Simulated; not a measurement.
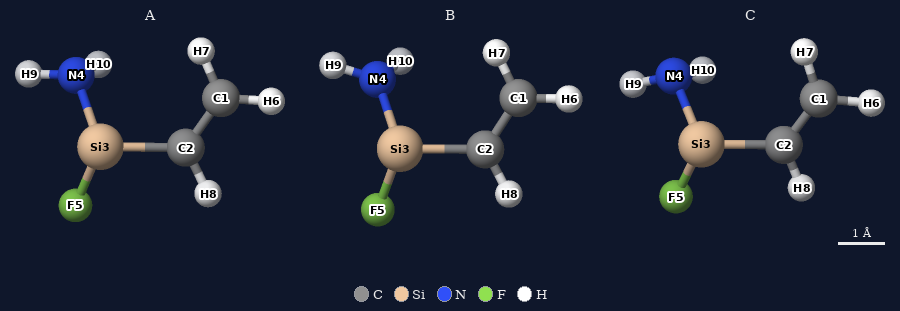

3 geometries from one relaxation of C2H5FNSi (multiplicity 2) (coarse preliminary run), in shuffled order. The picture is a ball-and-stick view, seen at a tilt.

The start comes from a force field.

These are results of an electronic-structure code, UKS PBE-D4/def2-SVP, not measurements. (force threshold 0.03 eV/Å; at most 200 steps)

Order the frames from highest to lowest energy.

Answer. C, A, B. They are steps 0, 2, 10, at +63.1 kJ/mol, +8.97 kJ/mol relative to the last. The atom that moves furthest after the best rigid fit is H9 (0.54 Å). Largest moves by element: H 0.54 Å, F 0.29 Å, Si 0.18 Å, N 0.17 Å, C 0.10 Å. Some distances before and after: N4–H10 1.088 → 1.025 Å, C2–H8 1.044 → 1.106 Å, C2–Si3 1.803 → 1.864 Å, Si3–F5 1.597 → 1.657 Å. Among the angles between lasting bonds that change: Si3–N4–H10 102.7° → 120.3°, Si3–N4–H9 109.4° → 121.7°, H9–N4–H10 99.4° → 111.7°. The energy falls by 63.1 kJ/mol in 9 accepted moves (10 points after the start). The largest force component goes from 4.4 to 0.021 eV/Å. The line search rejected the trial step at point 5 of the run, counted from 0. The run took 17 s on 4 threads of Arm Neoverse V2, on a shared host.
